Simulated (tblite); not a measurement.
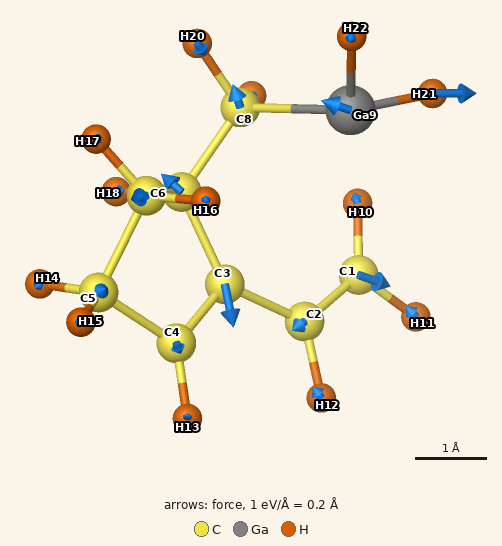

Starting geometry of C8H13Ga with the computed forces as blue arrows. A ball-and-stick model, seen at a tilt.

All numbers below come from GFN2-xTB geometry optimisation, gas phase (tblite). 

What follows when this structure is relaxed?

It isn't relaxed: the largest force vector, on an H atom, is 3.44 eV/Å. The final displacements have little in common with the starting forces (cosine between the two patterns 0.09). The largest move after the best rigid fit is that of an H atom, 2.70 Å. By element the largest moves are H 2.70 Å, C 1.27 Å, Ga 1.01 Å. Near-neighbour distances that change, for instance: C–Ga 3.606 → 2.473 Å, C–Ga 3.621 → 2.625 Å, C–Ga 3.264 → 2.954 Å, Ga–H 1.398 → 1.565 Å. Bond angles that change, for instance: C–Ga–H 107.8° → 124.8°, C–C–C 134.7° → 121.8°, C–C–C 118.4° → 108.0°. Among other motions, torsion angles change about C–C by about 95°, C–C by about 80°, C–C by about 70°. Over 267 geometry steps the energy falls by 41.2 kcal/mol.

The GFN2-xTB geometry optimisation behind this (22 atoms in its input) took 2.5 s of wall time on one thread of Arm Neoverse V1, with a peak memory of 0.18 GiB. The host was shared with other jobs, which can slow a run.
